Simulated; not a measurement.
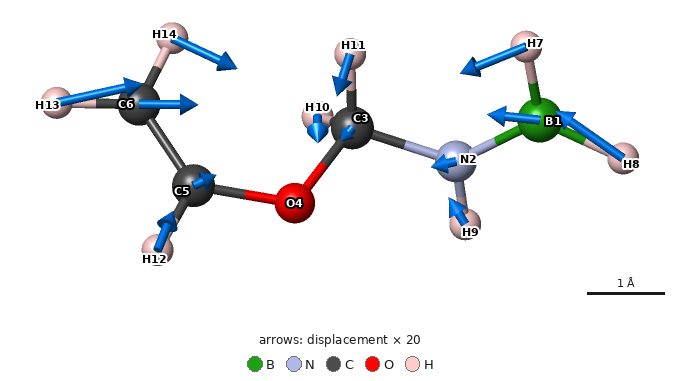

This is a relaxation of C3H8BNO. The starting structure is drawn; blue arrows show the displacements, 20 times their true length. The two geometries are superimposed by the best rigid fit.

The picture is a ball-and-stick view, seen face on.

The start comes from PBE-D4/def2-SVP.

Theory: RKS PBE0-D4/def2-TZVP. (force threshold 0.005 eV/Å; at most 150 steps)

Q: Describe the change and its energy.

A: After 5 geometry steps the energy has fallen by 1.61 kcal/mol. The largest force component goes from 0.57 to 0.0038 eV/Å. The largest move after the best rigid fit is that of H13, 0.058 Å. By element the largest moves are H 0.058 Å, C 0.039 Å, B 0.035 Å, N 0.017 Å, O 0.004 Å. Among the contacts that change: B1–H7 1.217 → 1.197 Å, C5–C6 1.350 → 1.330 Å, C3–H10 1.117 → 1.098 Å, C5–H12 1.103 → 1.085 Å. The run took 20 s on 4 threads of Intel Xeon Platinum 8488C, on a shared host.
